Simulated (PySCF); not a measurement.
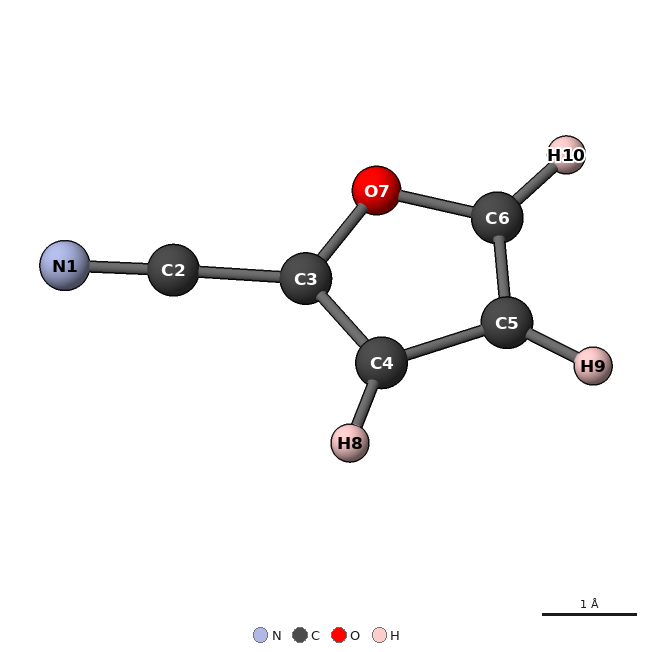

Orthographic view with a scale bar. Computed geometry: PBE0-D3(BJ)/def2-SVP optimisation. No frequency run is at hand to confirm it as a minimum.

Give an XYZ file in the frame of the picture: x to the right, y up, z towards the viewer, origin at the mean of the atomic positions.

```xyz
10
C5H3NO
N   -3.37   0.23  -0.29
C   -2.21   0.18  -0.21
C   -0.81   0.09  -0.09
C    0.00  -0.80   0.56
C    1.33  -0.38   0.31
C    1.23   0.74  -0.47
O   -0.05   1.03  -0.72
H   -0.34  -1.66   1.14
H    2.25  -0.84   0.67
H    1.97   1.41  -0.91
```

The PBE0-D3(BJ)/def2-SVP geometry optimisation behind this (10 atoms in its input) needed 32 s (wall time) on one thread (processor not recorded).
